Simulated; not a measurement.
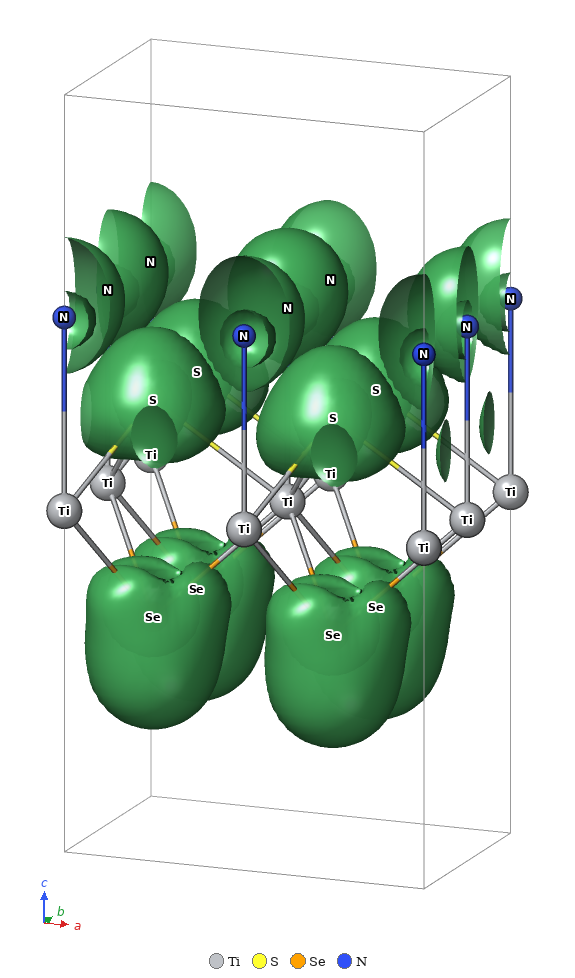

*TiSeSN (slab). Isosurface of the electron localisation function at 0.75 (green), seen slightly off an axis. Core shells and regions of very low density are left out. Sticks mark near contacts.*

Not relaxed (largest force 1.7 eV/Å); spin-polarised.

Theory: DFT PBE+D3(BJ), scalar-relativistic, plane waves, PAW.

Core electrons are frozen (PAW), and the valence fields are smoothed inside the atomic spheres.

What do the ELF domains correspond to?

The surface consists of one region wrapped around N (its valence shell), one region wrapped around S (its valence shell) and one region wrapped around Se (its valence shell), counted in one cell of 4 atoms. Counts are for one cell; the picture repeats the cell along the surface. Profiles from the grid: Ti–S (2.41 Å): the ELF peaks at about 0.85 in the valence shell of S, 0.8 Å from its nucleus, and is about 0.45 at the midpoint. Ti–Se (2.59 Å): the ELF is about 0.60 at the midpoint.

Which magnetic arrangement did the calculation end in?

A single local moment; site moments N: +1.1 μB in one cell of 4 atoms, with smaller moments on Ti (up to −0.11 μB).

Timing: the PBE+D3(BJ) single point behind this (4 atoms in its input) took 19 s (wall time) on one thread of Arm Neoverse V2, with a peak memory of 0.48 GiB. Launch command: `dft run input.yaml --threads 1 --pin off --max-ram 3072MiB --backend cpu --events-out ev --progress --plain --runs-dir out`. The host was shared with other jobs. The program was a development build.
